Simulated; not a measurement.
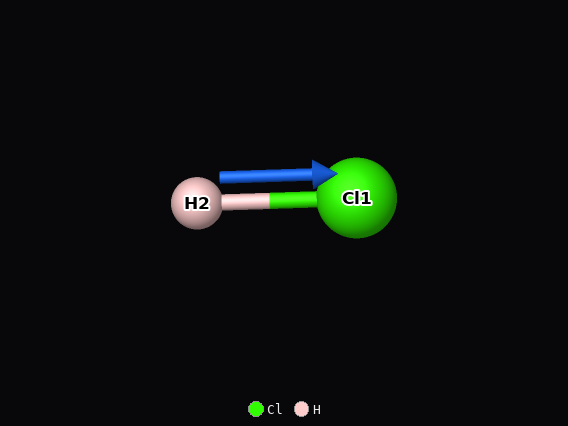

The arrows show one normal mode. Harmonic vibrations computed with RKS PBE0-D4/def2-TZVP at a stationary point of the same level.

**What kind of motion is it?**

Mostly Cl–H stretching.

**Estimate its harmonic wavenumber.**

2997 cm⁻¹; it is mode 1 of 1 counted from the lowest.

Time and hardware: the PBE0-D4/def2-TZVP vibrational analysis behind this (2 atoms in its input) needed 0.7 s of wall time on 8 threads of Arm Neoverse V2. The host was shared with other jobs. The program was a development build.
